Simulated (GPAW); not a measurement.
# Ag chain with a Pd atom bridging one bond: current against bias, fitted and tested on a withheld row

System: Ag chain with a Pd atom bridging one bond, 12 Ag and 1 Pd in the cell. Cell as run: a = 9.000, b = 9.000, c = 32.120 Å, angles 90.0, 90.0, 90.0°, 13 atoms. From the study “The basis that the transmission of a Ag chain with a Pd atom bridging one bond needs”.

Method: GPAW LCAO, PAW setups; Landauer transmission from Green's functions with principal layers (ASE), zero bias; GPAW LCAO, PAW setups; Landauer transmission from Green's functions with principal layers (ASE), zero bias (GPAW 26.7.0). Settings shared by all rows: DZP basis, PBE, grid spacing 0.2 Å, smearing width 0.1 eV, energies (-2, 2, 0.05) eV, broadening 0.0001 eV, 1×1×3 SCF mesh, 11 k-points along the leads, period 10.64 Å, temperature 500 K. The geometry was built from estimated bond lengths and not relaxed, so the numbers describe this model structure. The run had no spin polarisation, so a magnetic state, which chains and small molecules with open shells often have, wasn't tested. The currents use the zero-bias T(E) throughout, which holds only while the bias is small against the distance to the nearest feature.

Current through one cell, from the zero-bias transmission. not self-consistent under bias; the bias window is split evenly.

The table, with one value held back:

```
bias (V)  current (μA)
     0.1           6.8
     0.2          13.5
     0.5             ?
       1          59.1
     1.5          82.9
       2         117.5
```

**Question.** Choose a law, fit it, and give the withheld current (bias = 0.5 V).

**Law.** With a transmission fixed at zero bias and a window split evenly, the current is odd in the bias: the first term is the conductance and the next ones follow the change of the transmission across the window. In symbols, I = c1 V + c3 V³ + c5 V⁵, with current in μA.

**Fit.** Least squares on 5 rows gives c1 = 66.468, c3 = -8.9577 and c5 = 1.7575.

```
bias (V)  computed     fit  computed − fit
     0.1       6.8    6.64            0.16
     0.2      13.5   13.22            0.28
       1      59.1   59.27           -0.17
     1.5      82.9   82.82            0.08
       2     117.5  117.51           -0.01
```

In this fit the linear term is a conductance of 0.858 G₀ (G₀ = 77.48 μS).

**Prediction.** At bias = 0.5 V the law predicts 32.17 μA. The computed value is 33.4 μA, 1.23 above the prediction (3.8 % of it). The row lies between fitted rows, so this is an interpolation. The miss is 7.4 times the rms residual of the fit, 0.17.

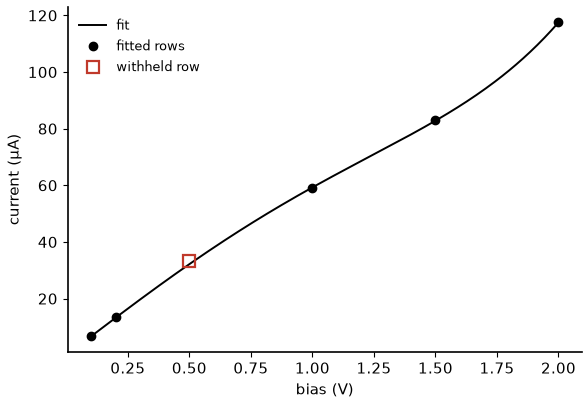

The rows, the fitted law and the withheld row.

The run (GPAW, transmission, PBE, LCAO, Ag12Pd, 13 atoms, k-mesh 1×1×3, basis dzp, transverse mesh 1×1) took 73 s on 1 thread of Arm Neoverse V2, shared host.

[Logs are printed without paths, hosts, clocks, repeated set-up lines and the standing remarks that a program may print on its own settings, such as how far it seeks lower states.]

[Hosts, paths, dates, database ids (printed as entryN), source tags and the programs' standing remarks are cut or masked in the printed files.]
